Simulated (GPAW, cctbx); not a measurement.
# CdSe: does the functional change the density? PBE, LDA, revPBE and r²SCAN

CdSe (space group P6₃mc, No. 186); a = 4.391 Å and c = 7.108 Å. The same cell was run with PBE, LDA, revPBE and r²SCAN in GPAW, and the bars show how far three structure factors of the conventional cell lie from those by PBE. The geometry is the one relaxed with PBE. Core electrons are frozen as in free atoms, for r²SCAN as in those by PBE.

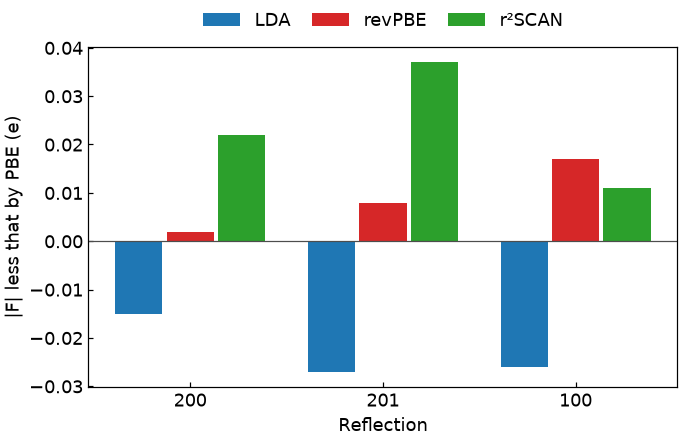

```
functional  F(200) (e)  F(201) (e)  F(100) (e)
       PBE      59.541      42.082      73.190
       LDA      59.526      42.055      73.164
    revPBE      59.543      42.090      73.207
    r²SCAN      59.563      42.119      73.201
```

The largest difference is 0.037 e, by r²SCAN on 201. For comparison, bonding itself changes |F| of 201 by 0.138 e with PBE, so the functional matters on that scale.

Unless a measurement is named, the values are calculated.

What the underlying runs cost (CdSe), on shared hosts:

| program | run | level | atoms | k-mesh | cutoff | hardware | runs | wall time |
| --- | --- | --- | --- | --- | --- | --- | --- | --- |
| GPAW | SCF and density | PBE | 4 | 5×5×3 | 450 eV | 4 MPI ranks of Arm Neoverse V2 | 1 | 7.3 s |
| cctbx | structure factors | – | – | – | – | 1 thread of Arm Neoverse V2 | 4 | 0.26 to 0.28 s each |
| GPAW | SCF and density | LDA | 4 | 5×5×3 | 450 eV | 4 MPI ranks of Arm Neoverse V2 | 1 | 6.8 s |
| GPAW | SCF and density | revPBE | 4 | 5×5×3 | 450 eV | 4 MPI ranks of Arm Neoverse V2 | 1 | 7.1 s |
| GPAW | SCF and density | r2SCAN | 4 | 5×5×3 | 450 eV | 4 MPI ranks of Arm Neoverse V2 | 1 | 16 s |

Each time is that of one step. Some steps read the files of earlier runs, which need not all be listed here.
